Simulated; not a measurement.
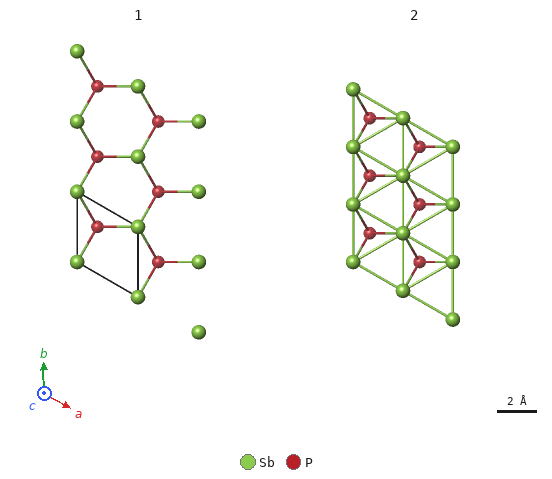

Two geometries of crystalline SbP (a generated structure, set up in P-6m2) (coarse preliminary run), drawn at one scale. One is the start of a relaxation, the other its converged end. A ball-and-stick model of the cell of the calculation, repeated 2 × 3 × 1 with one cell outlined, seen along the c axis.

The calculation used DFT PBEsol, scalar-relativistic, plane waves, PAW. Settings: plane-wave cutoff 420 eV; k-point mesh 9 × 9 × 4; occupations gaussian; smearing width 0.1 eV; no spin polarisation; cell and atoms relaxed; force threshold 0.05 eV/Å; at most 80 steps.

Which one is relaxed?

Structure 1 is the relaxed one. The atoms keep their places relative to the cell (all moves are under 0.005 Å). Cell: a = b 3.018 → 3.685 Å (+22.1 %), c 4.775 → 3.649 Å (−23.6 %). Volume +13.9 %. Among the contacts that change: Sb–Sb 3.018 → 3.685 Å, P–Sb 2.956 → 2.803 Å. Bond angles that change, for instance: Sb–P–Sb 107.8° → 81.2°, P–Sb–P 107.8° → 81.2°, Sb–P–Sb 61.4° → 82.2°. The space group stays P-6m2 (No. 187). After 12 accepted moves (14 points after the start) the energy has fallen by 479 meV per atom. All forces vanish by symmetry, so only the cell relaxes. Pressure: 9.08 GPa at the start and −0.03 GPa at the end. At 2 points the geometry stayed and the basis and grid were re-selected for the new cell (energy shift of 29.0 meV per atom at most each time). The run took about 30 core-seconds on a shared host.
